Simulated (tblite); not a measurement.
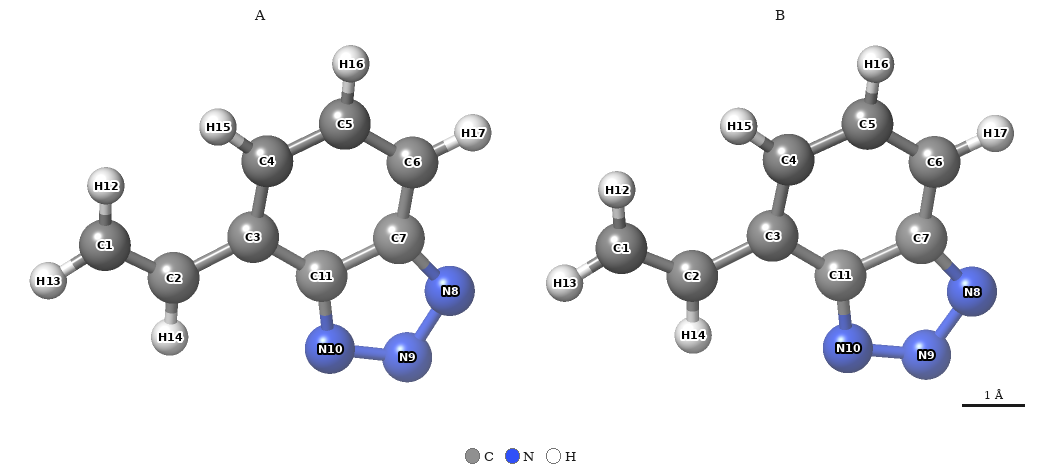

Two geometries of C₈H₆N₃ (charge −1), drawn at one scale. One is the start of a relaxation, the other its converged end. Style: ball-and-stick. Shown at a tilt.

Computed with GFN2-xTB geometry optimisation, gas phase in tblite 0.8.0. 

### Which one is relaxed?

Structure B is the relaxed one. H12 moves most after the best rigid fit: 0.16 Å. By element the largest moves are H 0.16 Å, C 0.08 Å, N 0.05 Å. Some distances before and after: C7–C11 1.388 → 1.437 Å, N8–N9 1.335 → 1.310 Å, C6–C7 1.381 → 1.391 Å, C4–C5 1.387 → 1.397 Å. Bond angles that change, for instance: H12–C1–H13 121.4° → 115.7°, N8–N9–N10 108.7° → 113.8°, C2–C1–H13 117.0° → 121.7°. Over 31 geometry steps the energy falls by 22.8 kJ/mol. The run took 0.35 s on 1 thread of Arm Neoverse N1, with other jobs on the host.
